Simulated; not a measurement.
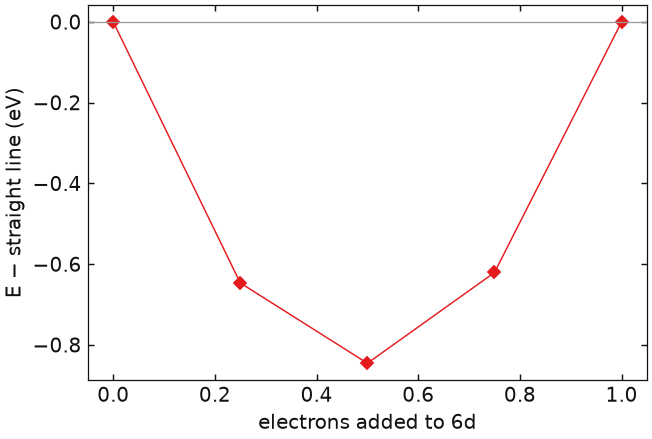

Method: Dirac Kohn-Sham, LDA (Slater exchange, Perdew-Wang correlation), spin-unpolarised, spherical densities, finite nucleus; computed with the in-house radial solver. The occupation of the 6d shell is varied from Cm⁺ ([Rn] 5f7 7s2 (open shells shared over both j by 2j + 1)) to Cm ([Rn] 5f7 6d1 7s2 (open shells shared over both j by 2j + 1)), with spherical fractional occupations. The plot shows the total energy less the straight line between the end points.

**Describe the curve.**

The curve is convex (below the straight line), with the largest deviation among the points computed, −0.85 eV, at 0.5. The end points differ by 5.45 eV, the energy to take the electron out. Convexity is the mark of the delocalisation error, which puts fractional charges too low; for p, d and f shells the spherical spreading of the fraction adds to it.

Timing: 5 timed runs behind this needed 0.23 to 0.38 s of wall time each (median 0.24 s), on one thread (processor not recorded).
